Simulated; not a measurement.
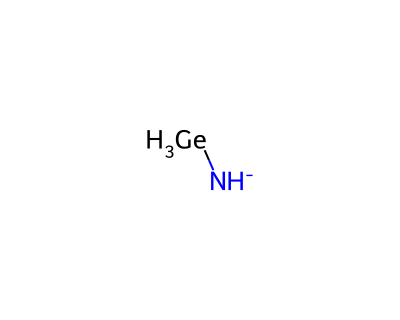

Structural formula above. The species has charge −1 and is a spin singlet. The computed structure is the end point of a PBE0-D4/def2-TZVPD optimisation. No frequency run is at hand to confirm it as a minimum.

Describe the 3D structure.

It has 6 atoms: 1 germanium, 4 hydrogen and 1 nitrogen (GeH₄N⁻). SMILES: `[NH-][GeH3]`. The point group is Cs. Coordination: 1 N bent; 1 Ge tetrahedral.

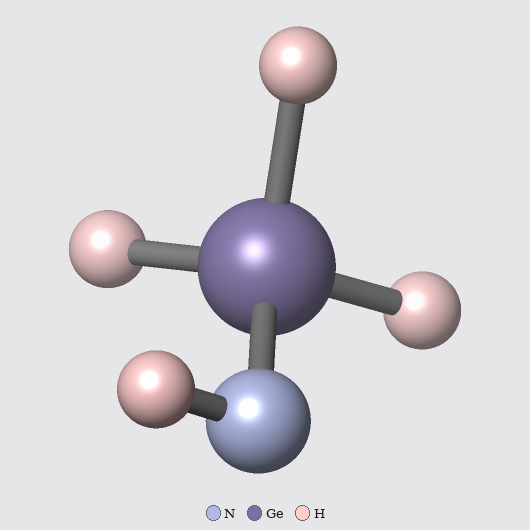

The PBE0-D4/def2-TZVPD relaxation behind this (6 atoms in its input) took 9 s (wall time) on 2 threads of Intel Xeon Platinum 8488C. The host was shared with other jobs. The program was a development build.
